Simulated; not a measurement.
# SrBe3 (built on the sites of a database entry of Ca3Pb): phonons up a ladder of methods, part 2 of 4

Wanted: the same phonon run on SrBe3 (built on the sites of a database entry of Ca3Pb) at several levels of theory.

DFT PBEsol, scalar-relativistic, plane waves, PAW (the session's first sound run).

So far. Step 3 (Relaxing to small forces for the phonons): The forces vanish by symmetry and the pressure is -0.009 GPa, within the tolerances set. The cell now holds 18.36 Å³/atom.

The structure was built from a prototype and need not be the compound's stable phase.

## Step 4: Phonons at this level, spin none, level PBEsol, PAW

Phonons at the base level, against which the other rungs are read.

Input file input.yaml:

```yaml
crystal:
  lattice:
    - [4.1875375572, 0.0, 0.0]
    - [0.0, 4.1875375572, 0.0]
    - [0.0, 0.0, 4.1875375572]
  atoms:
    - { symbol: Be, position: [0.0, 0.5, 0.5] }
    - { symbol: Be, position: [0.5, 0.5, 0.0] }
    - { symbol: Be, position: [0.5, 0.0, 0.5] }
    - { symbol: Sr, position: [0.0, 0.0, 0.0] }
kpoints:
  mp_grid: { grid: [10, 10, 10] }
hamiltonian:
  xc: pbesol
scf:
  occupations: { method: methfessel_paxton, width: 0.2 }
output:
  eigenvalues: true
phonons:
  method: dfpt
  qmesh: [2, 2, 2]
  temperatures: { t_max: 1000, t_step: 50 }
  qpath:
    path:
      - [[0.0, 0.0, 0.0], [0.0, 0.5, 0.0], [0.5, 0.5, 0.0], [0.0, 0.0, 0.0], [0.5, 0.5, 0.5], [0.0, 0.5, 0.0]]
      - [[0.5, 0.5, 0.5], [0.5, 0.5, 0.0]]
    npoints: 10
```

Command:

```
$ dft run input.yaml --threads 8 --pin off --max-ram 14336MiB --backend cpu --events-out ev --progress --plain --runs-dir out
```

Numbers of over 12 decimals in the logs are rounded to 6 here.

Log:

```text
[...]
Crystal: 4 atoms, lattice volume = 73.430 Å³
Basis set: ecut = 420 eV, 1365 PW (Γ), exchange–correlation on 60×60×60 points (8 copies of the dense FFT grid, shifted against one another)
Bands: 12, of which v1, the nominal top of the filled ones, is band 8 counted from 1 (7 counted from 0)
Symmetry: 48 space group operations
k-points: 56 of 1000
[...]
SCF iter   1: F=—  HF=-3758.930812 eV  |F-HF|=—  |Δ(HF+E_count)|=         —  Δρ=2.59e-3  dr2=4.82e-3  ethr=1.77e-3  ⟨swp⟩=6.3  Hψ=5020  notcnv=0
[...]
SCF iter   8: F=-3758.928953 eV  HF=-3758.928953 eV  |F-HF|=9.09e-13  |Δ(HF+E_count)|=  2.27e-12  S|Δr|=    0.00e0  Δρ=1.90e-8  dr2=1.74e-13  ethr=1.00e-12  ⟨swp⟩=6.4  Hψ=3437  notcnv=0
SCF 1 converged in 8 iterations: F = -3758.928953 eV  dr2 = 1.74e-13
[...]
SCF iter   6: F=-3758.928953 eV  HF=-3758.928953 eV  |F-HF|=2.73e-12  |Δ(HF+E_count)|=  2.27e-12  S|Δr|=    0.00e0  Δρ=1.39e-7  dr2=8.60e-12  ethr=1.00e-12  ⟨swp⟩=2.1  Hψ=1310  notcnv=0
SCF 2 converged in 6 iterations: F = -3758.928953 eV  dr2 = 8.60e-12
phonons: the bands overlap, so this run is a metal and interpolates without the dipole-dipole term. If the crystal is really an insulator or semiconductor, its LO-TO splitting is missing
NSCF: frozen V_eff on 56 k-points
[...]
DFPT response loops at q = (0, 0, 0) (fractional): preconditioner auto → Kerker (q_TF=auto, 2.116 Å⁻¹) (partly filled bands, converged f_vac=0.000); β = 1.00, the filter's whole step (`scf.mixing.beta` (0.50) is not read by the response loops under this deck's `scf.mixing.preconditioner`; to damp them name `kerker` or `kerker_dos`, under which they read `scf.mixing.beta`, and type it under 1.00, their step now; both keys bind the ground state too); Broyden in place of MSR1
[...]
SCF converged after 8 iterations
[...]
Free energy (F): -3758.928953 eV
[...]
Internal energy: -3758.928911 eV  (E = F + TS)
E sigma→0 (E₀):  -3758.928943 eV
Entropy (-TS):   -0.000042 eV (-0.010 meV/atom)
Fermi energy:    5.560049 eV
[...]
--- Band table (eV; the first three rows and the last of 56) ---
  k-point 0: bands = [... 4 lower, -0.7616, 5.2795, 5.2795, 5.9294, 5.9294, 5.9294, 10.3381, 10.3381]
  k-point 1: bands = [... 4 lower, -0.6657, 4.7239, 5.3201, 5.9116, 5.9116, 6.4147, 9.5898, 9.5898]
  k-point 2: bands = [... 4 lower, -0.3863, 3.8686, 5.4357, 5.8532, 5.8532, 7.1505, 9.0119, 9.0119]
  k-point 55: bands = [... 4 lower, 3.5506, 3.5506, 3.5506, 3.6075, 5.3847, 5.3847, 5.3847, 11.3002]
--- Phonons (Γ-DFPT): 3 representative perturbations + reference (Σ response iterations 9) ---
  ASR residual: 7.057e-5 → 0.000e0 eV/Å²; symmetrization residual: 2.969e-7 eV/Å²
  ASR residual per site (eV/Å²): 7.06e-5 7.06e-5 7.06e-5 5.33e-5
  Γ frequencies (cm⁻¹): -311.29 -311.29 -311.29 0.00 0.00 0.00 301.17 301.17 301.17 327.70 327.70 327.70
--- Phonons (arbitrary-q DFPT): 4 irreducible q on the 2×2×2 mesh ---
  q = [0.0000, 0.0000, 0.0000] (star 1, of the zone-centre solve; hermiticity 8.50e-8, symmetrization 7.12e-15): -311.29 -311.29 -311.29 -0.00 -0.00 0.00 301.17 301.17 301.17 327.70 327.70 327.70
  q = [0.0000, 0.0000, -0.5000] (star 3, 7 solved perturbations in 1332 linear systems a pass and spin channel, the states on 216 of 1000 k-point pairs; hermiticity 9.74e-8, symmetrization 1.83e-14): -321.00 -321.00 -295.52 75.14 75.14 160.68 237.95 247.62 276.40 276.40 283.75 283.75
[...]
sum rule: each row above includes the acoustic sum rule's correction from the zone centre's row sums; it moved no ω² by more than (1.46 cm⁻¹)²
  mesh force constants: q→R imaginary residual 1.62e-17; ASR residual 7.057e-5 → 0.000e0 eV/Å²; symmetrization residual 6.217e-15 eV/Å²
  interpolated dispersion: 62 rows × 12 modes
  density of states and harmonic sums: on the 16×16×16 q-mesh, interpolated from the force constants of a 2×2×2 supercell (no non-analytic term)
  largest difference from the sums on the solved wave vectors: F 9.15e-2 eV, S 1.21e-4 and C_V 2.99e-5 eV/K
  zero-point energy: 0.110253 eV/cell   skipped modes (ω ≤ 0): 746, of them read as no rigid motion or as one in doubt: 743 (4.527e0 modes/cell left out, lowest -365.87 cm⁻¹)   left out of the sums: 3.77e-1 of the cell's modes: C_V's classical limit lies that fraction below 3 k_B per atom; for a crystal, a wire or a layer, F and S can be off by more, and a phonons.interpolated_qmesh denser along its periods is the remedy for the sampling
```

Wall time 35 s (8 threads of Arm Neoverse V2, shared host); peak memory 0.8 GiB.

Numbers from this step:

* sum-rule residual before enforcement: 7.06e-5 eV/Å²
* lowest frequency on the path: -365.8 cm⁻¹
* point group: m-3m
* highest frequency on the path or at a solved wavevector: 391.5 cm⁻¹
* highest optical mode at the zone centre (no LO-TO term): 327.7 cm⁻¹
* lowest optical zone-centre mode: -311.3 cm⁻¹
* lowest mode on the q mesh (acoustic modes at Γ apart): -360.5 cm⁻¹

Patterns of degenerate modes are one choice out of their space. The modes at Γ (shares of kinetic energy by element, %) (negative means imaginary):

```
mode  frequency (cm⁻¹)  symmetry  Be %  Sr %
   1            -311.3       T1u    98     2
   2            -311.3       T1u    98     2
   3            -311.3       T1u    98     2
   4               0.0  acoustic    24    76
   5               0.0  acoustic    24    76
   6               0.0  acoustic    24    76
   7             301.2       T2u   100     0
   8             301.2       T2u   100     0
   9             301.2       T2u   100     0
  10             327.7       T1u    78    22
  11             327.7       T1u    78    22
  12             327.7       T1u    78    22
```

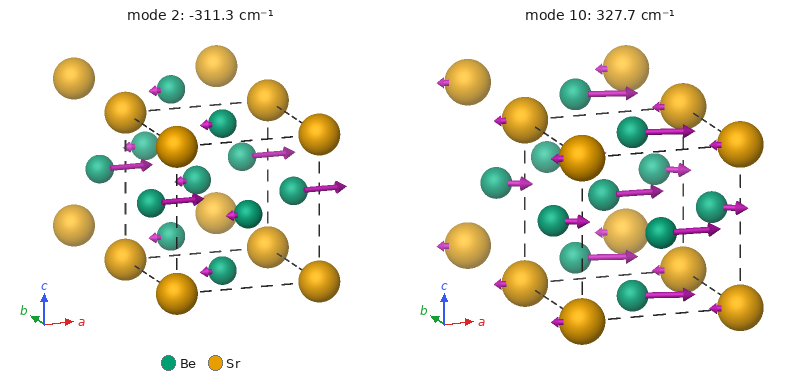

Displacement patterns of modes 2 and 10 at Γ; arrows are exaggerated. 1×2×1 cells are drawn. Some periodic images of atoms are drawn too.

Interpolated from a 2×2×2 q mesh, rough between the solved points. Phonon branches along the path, in cm⁻¹:

```
    point  branch 1  branch 2  branch 3  branch 4  branch 9  branch 10  branch 11  branch 12
        Γ      -311      -311      -311         0       301        328        328        328
        X      -321      -321      -296        75       276        276        284        284
        M      -360      -333      -260       -68       219        270        270        382
        Γ      -311      -311      -311         0       301        328        328        328
        R      -360      -189      -189      -189       253        392        392        392
        X      -321      -321      -296        75       276        276        284        284
jump to R      -360      -189      -189      -189       253        392        392        392
        M      -360      -333      -260       -68       219        270        270        382
```

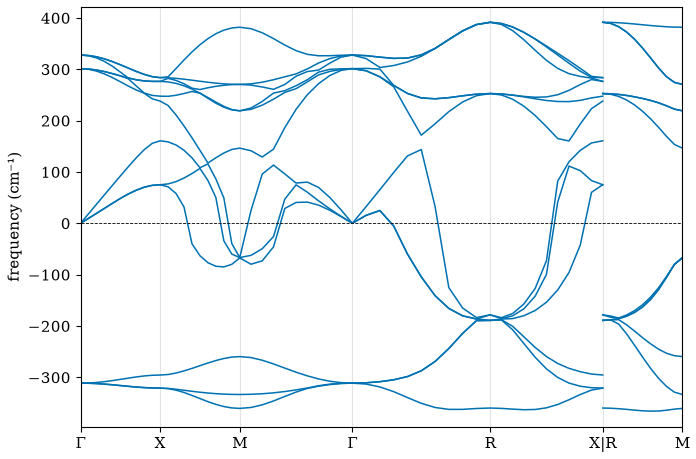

Phonon branches along the path.

Acoustic zeros apart, the lowest mode solved is imaginary, 360.5i cm⁻¹, so the energy falls along it.

## Step 5: Relaxation at the next level, cutoff 420 eV, spin none

LDA is the simplest rung. It overbinds, so a smaller cell is to be expected. The cell is relaxed at this level first, starting from the base cell; the level goes from PBEsol, PAW to LDA, PAW.

This step: DFT LDA, scalar-relativistic, plane waves, PAW.

input.yaml, the sections that differ from step 4:

```yaml
hamiltonian:
  xc: lda
output:
  forces: true
  stress: true
  eigenvalues: true
relax:
  adjacent_minimum: "off"
  f_tol: 0.001
  max_steps: 60
  cell: { stress_tol: 0.01 }
# crystal, kpoints, scf: as in step 4
# phonons: removed
```

Log:

```text
[...]
Crystal: 4 atoms, lattice volume = 73.430 Å³
Basis set: ecut = 420 eV, 1365 PW (Γ)
Bands: 12, of which v1, the nominal top of the filled ones, is band 8 counted from 1 (7 counted from 0)
Symmetry: 48 space group operations
[...]
k-points: 56 of 1000
[...]
k-point 55: bands = [... 4 lower, 3.6951, 3.7068, 3.7068, 3.7068, 5.5775, 5.5775, 5.5775, 11.6568]
--- Relaxed structure (4 steps of the walk, 4 accepted, 1 SCFs on fresh bases) ---
[...]
cell:  # Å, volume = 71.0159 Å³
    - [4.141127, 0, 0]
    - [0, 4.141127, 0]
    - [0, 0, 4.141127]
  atoms:
    - { symbol: Be, position: [0, 0.5, 0.5] }
    - { symbol: Be, position: [0.5, 0.5, 0] }
    - { symbol: Be, position: [0.5, 0, 0.5] }
    - { symbol: Sr, position: [0, 0, 0] }
[key lines of the parts left out:]
SCF converged after 6 iterations
Free energy (F): -3704.527585 eV
Fermi energy:    5.690331 eV
P = ⅓ Tr σ = -0.0038 GPa (-0.038 kbar)
```

Run time: 2.3 s. Hardware: 8 threads; peak memory 0.41 GiB.

Relaxation path:

```
step  energy less that of the first step (eV)  largest force component (eV/Å)  pressure (GPa)  volume (Å³)
   1                                   0.0000                          0.0000           -1.50        73.43
   2                                  -0.0030                          0.0000            1.43        68.98
   3                                  -0.0117                          0.0000           -0.05        71.08
   4                                  -0.0117                          0.0000            0.00        71.02
  5*                                  -0.0116                          0.0000            0.00        71.02
```

Relaxation steps marked * repeat the geometry before them on a plane-wave basis chosen anew for their cell, so energy and pressure can jump there.

Forces are held to the 48 operations that the run works with; a distortion that breaks them can't arise in this run.

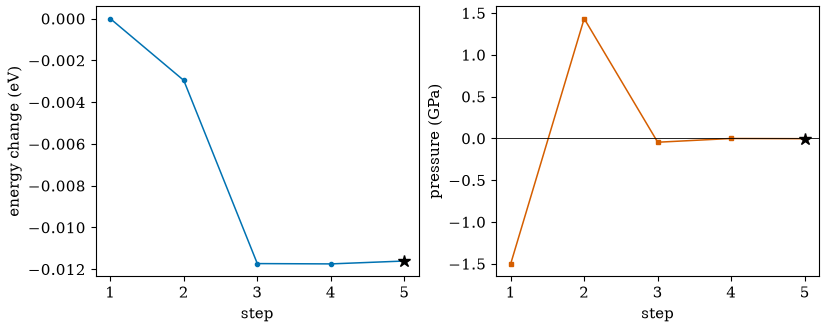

Energy and pressure along the relaxation. Stars mark steps on a basis chosen anew.

```
conventional cell, symmetrised  before  after  change
                         a (Å)   4.188  4.141  -1.1 %
                         b (Å)   4.188  4.141  -1.1 %
                         c (Å)   4.188  4.141  -1.1 %
              volume (Å³/atom)   18.36  17.75  -3.3 %
```

Final coordinates:

```xyz
4
Lattice="4.1411 0.0000 0.0000 0.0000 4.1411 0.0000 0.0000 0.0000 4.1411" Properties=species:S:1:pos:R:3 pbc="T T T"
Be    0.0000    2.0706    2.0706
Be    2.0706    2.0706    0.0000
Be    2.0706    0.0000    2.0706
Sr    0.0000    0.0000    0.0000
```

This step gave:

```
pressure        : -0.003825 GPa
volume per atom : 17.75 Å³
```

The volume is 17.75 Å³/atom, -3.3 % against the base level.

## Step 6: Phonons at this level, spin none, level LDA, PAW

Phonons at this level's own cell.

Input file input.yaml:

```yaml
crystal:
  lattice:
    - [4.1411269464, 0.0, 0.0]
    - [0.0, 4.1411269464, 0.0]
    - [0.0, 0.0, 4.1411269464]
  atoms:
    - { symbol: Be, position: [0.0, 0.5, 0.5] }
    - { symbol: Be, position: [0.5, 0.5, 0.0] }
    - { symbol: Be, position: [0.5, 0.0, 0.5] }
    - { symbol: Sr, position: [0.0, 0.0, 0.0] }
kpoints:
  mp_grid: { grid: [10, 10, 10] }
hamiltonian:
  xc: lda
scf:
  occupations: { method: methfessel_paxton, width: 0.2 }
output:
  eigenvalues: true
phonons:
  method: dfpt
  qmesh: [2, 2, 2]
  temperatures: { t_max: 1000, t_step: 50 }
  qpath:
    path:
      - [[0.0, 0.0, 0.0], [0.0, 0.5, 0.0], [0.5, 0.5, 0.0], [0.0, 0.0, 0.0], [0.5, 0.5, 0.5], [0.0, 0.5, 0.0]]
      - [[0.5, 0.5, 0.5], [0.5, 0.5, 0.0]]
    npoints: 10
```

Log:

```text
[...]
Crystal: 4 atoms, lattice volume = 71.016 Å³
Basis set: ecut = 420 eV, 1357 PW (Γ), exchange–correlation on 60×60×60 points (8 copies of the dense FFT grid, shifted against one another)
Bands: 12, of which v1, the nominal top of the filled ones, is band 8 counted from 1 (7 counted from 0)
Symmetry: 48 space group operations
k-points: 56 of 1000
[...]
k-point 55: bands = [... 4 lower, 3.6951, 3.7068, 3.7068, 3.7068, 5.5775, 5.5775, 5.5775, 11.6568]
[...]
ASR residual: 4.329e-4 → 0.000e0 eV/Å²; symmetrization residual: 1.872e-7 eV/Å²
  ASR residual per site (eV/Å²): 6.01e-6 6.01e-6 6.01e-6 4.33e-4
[...]
--- Phonons (arbitrary-q DFPT): 4 irreducible q on the 2×2×2 mesh ---
[...]
interpolated dispersion: 62 rows × 12 modes
[...]
[key lines of the parts left out:]
SCF converged after 8 iterations
Free energy (F): -3704.527591 eV
Fermi energy:    5.690331 eV
```

The job ended after 34 s (8 threads; peak memory 0.75 GiB; 4.2 min of CPU time).

Patterns of degenerate modes are one choice out of their space. Modes at Γ, with each element's share of the kinetic energy (negative means imaginary):

```
mode  frequency (cm⁻¹)  symmetry  Be %  Sr %
   1            -327.1       T1u    98     2
   2            -327.1       T1u    98     2
   3            -327.1       T1u    98     2
   4               0.0  acoustic    24    76
   5               0.0  acoustic    24    76
   6               0.0  acoustic    24    76
   7             302.4       T2u   100     0
   8             302.4       T2u   100     0
   9             302.4       T2u   100     0
  10             331.3       T1u    78    22
  11             331.3       T1u    78    22
  12             331.3       T1u    78    22
```

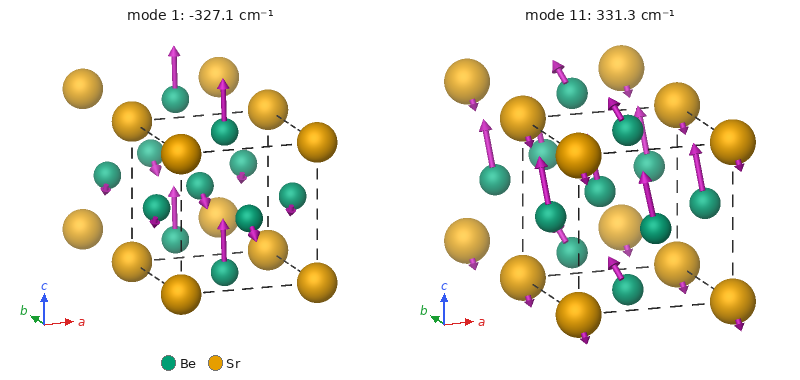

Displacement patterns of modes 1 and 11 at Γ; arrows are exaggerated. 1×2×1 cells are drawn. Some periodic images of atoms are drawn too.

The highest optical mode at the zone centre (no LO-TO term) is 331.3 cm⁻¹, +3.6 cm⁻¹ against the base run, at a volume -3.3 % from the base. Acoustic zeros apart, the lowest mode solved is imaginary, 381.0i cm⁻¹, so the energy falls along it.

## Step 7: Relaxation at the next level, cutoff 420 eV, spin none (run 2)

PBE is the common GGA; it tends to give cells a little large. The cell is relaxed at this level first, starting from the base cell; the level goes from PBEsol, PAW to PBE, PAW.

This step: DFT PBE, scalar-relativistic, plane waves, PAW.

Input file input.yaml:

```yaml
crystal:
  lattice:
    - [4.1875375572, 0.0, 0.0]
    - [0.0, 4.1875375572, 0.0]
    - [0.0, 0.0, 4.1875375572]
  atoms:
    - { symbol: Be, position: [0.0, 0.5, 0.5] }
    - { symbol: Be, position: [0.5, 0.5, 0.0] }
    - { symbol: Be, position: [0.5, 0.0, 0.5] }
    - { symbol: Sr, position: [0.0, 0.0, 0.0] }
kpoints:
  mp_grid: { grid: [10, 10, 10] }
hamiltonian:
  xc: pbe
scf:
  occupations: { method: methfessel_paxton, width: 0.2 }
output:
  forces: true
  stress: true
  eigenvalues: true
relax:
  adjacent_minimum: "off"
  f_tol: 0.001
  max_steps: 60
  cell: { stress_tol: 0.01 }
```

Log:

```text
[...]
Crystal: 4 atoms, lattice volume = 73.430 Å³
Basis set: ecut = 420 eV, 1365 PW (Γ), exchange–correlation on 60×60×60 points (8 copies of the dense FFT grid, shifted against one another)
Bands: 12, of which v1, the nominal top of the filled ones, is band 8 counted from 1 (7 counted from 0)
Symmetry: 48 space group operations
[...]
k-points: 56 of 1000
[...]
k-point 55: bands = [... 4 lower, 3.3697, 3.3697, 3.3697, 3.5037, 5.1466, 5.1466, 5.1466, 11.0109]
--- Relaxed structure (4 steps of the walk, 4 accepted, 1 SCFs on fresh bases) ---
[...]
cell:  # Å, volume = 75.6351 Å³
    - [4.229034, 0, 0]
    - [0, 4.229034, 0.0]
    - [0, 0.0, 4.229034]
  atoms:
    - { symbol: Be, position: [0, 0.5, 0.5] }
    - { symbol: Be, position: [0.5, 0.5, 0] }
    - { symbol: Be, position: [0.5, 0, 0.5] }
    - { symbol: Sr, position: [0, 0, 0] }
[key lines of the parts left out:]
SCF converged after 5 iterations
Free energy (F): -3818.111291 eV
Fermi energy:    5.382907 eV
P = ⅓ Tr σ = 0.0039 GPa (0.039 kbar)
```

Elapsed: 2.2 s, on 8 threads; peak memory 0.42 GiB.

Step by step:

```
step  energy less that of the first step (eV)  largest force component (eV/Å)  pressure (GPa)  volume (Å³)
   1                                   0.0000                          0.0000            1.34        73.43
   2                                  -0.0023                          0.0000           -1.04        77.56
   3                                  -0.0088                          0.0000           -0.04        75.71
   4                                  -0.0089                          0.0000            0.00        75.64
  5*                                  -0.0091                          0.0000            0.00        75.64
```

Relaxation steps marked * repeat the geometry before them on a plane-wave basis chosen anew for their cell, so energy and pressure can jump there.

The run keeps the 48 symmetry operations that it works with, so distortions that break them were not tested.

```
conventional cell, symmetrised  before  after  change
                         a (Å)   4.188  4.229  +1.0 %
                         b (Å)   4.188  4.229  +1.0 %
                         c (Å)   4.188  4.229  +1.0 %
              volume (Å³/atom)   18.36  18.91  +3.0 %
```

The volume is 18.91 Å³/atom, +3.0 % against the base level.

The cell grew by 3.0 % in volume.

## Step 8: Phonons at this level, spin none, level PBE, PAW

Phonons at this level's own cell.

Input file input.yaml:

```yaml
crystal:
  lattice:
    - [4.2290340487, 0.0, 0.0]
    - [0.0, 4.2290340487, 0.0]
    - [0.0, 0.0, 4.2290340487]
  atoms:
    - { symbol: Be, position: [0.0, 0.5, 0.5] }
    - { symbol: Be, position: [0.5, 0.5, 0.0] }
    - { symbol: Be, position: [0.5, 0.0, 0.5] }
    - { symbol: Sr, position: [0.0, 0.0, 0.0] }
kpoints:
  mp_grid: { grid: [10, 10, 10] }
hamiltonian:
  xc: pbe
scf:
  occupations: { method: methfessel_paxton, width: 0.2 }
output:
  eigenvalues: true
phonons:
  method: dfpt
  qmesh: [2, 2, 2]
  temperatures: { t_max: 1000, t_step: 50 }
  qpath:
    path:
      - [[0.0, 0.0, 0.0], [0.0, 0.5, 0.0], [0.5, 0.5, 0.0], [0.0, 0.0, 0.0], [0.5, 0.5, 0.5], [0.0, 0.5, 0.0]]
      - [[0.5, 0.5, 0.5], [0.5, 0.5, 0.0]]
    npoints: 10
```

Log:

```text
[...]
Crystal: 4 atoms, lattice volume = 75.635 Å³
Basis set: ecut = 420 eV, 1419 PW (Γ), exchange–correlation on 60×60×60 points (8 copies of the dense FFT grid, shifted against one another)
Bands: 12, of which v1, the nominal top of the filled ones, is band 8 counted from 1 (7 counted from 0)
Symmetry: 48 space group operations
k-points: 56 of 1000
[...]
k-point 55: bands = [... 4 lower, 3.3697, 3.3697, 3.3697, 3.5037, 5.1466, 5.1466, 5.1466, 11.0109]
[...]
ASR residual: 1.459e-4 → 0.000e0 eV/Å²; symmetrization residual: 1.386e-7 eV/Å²
  ASR residual per site (eV/Å²): 1.46e-4 1.46e-4 1.46e-4 7.30e-5
[...]
--- Phonons (arbitrary-q DFPT): 4 irreducible q on the 2×2×2 mesh ---
[...]
interpolated dispersion: 62 rows × 12 modes
[...]
[key lines of the parts left out:]
SCF converged after 9 iterations
Free energy (F): -3818.111291 eV
Fermi energy:    5.382907 eV
```

The job ended after 34 s (8 threads; peak memory 0.81 GiB).

The highest optical mode at the zone centre (no LO-TO term) is 320.9 cm⁻¹, -6.8 cm⁻¹ against the base run, at a volume +3.0 % from the base. Acoustic zeros apart, the lowest mode solved is imaginary, 365.1i cm⁻¹, so the energy falls along it.

[end of part 2 of 4]

[Logs are printed without paths, hosts, clocks, repeated set-up lines and the standing remarks that a program may print on its own settings, such as how far it seeks lower states.]

[Hosts, paths, dates, database ids (printed as entryN), source tags and the programs' standing remarks are cut or masked in the printed files.]
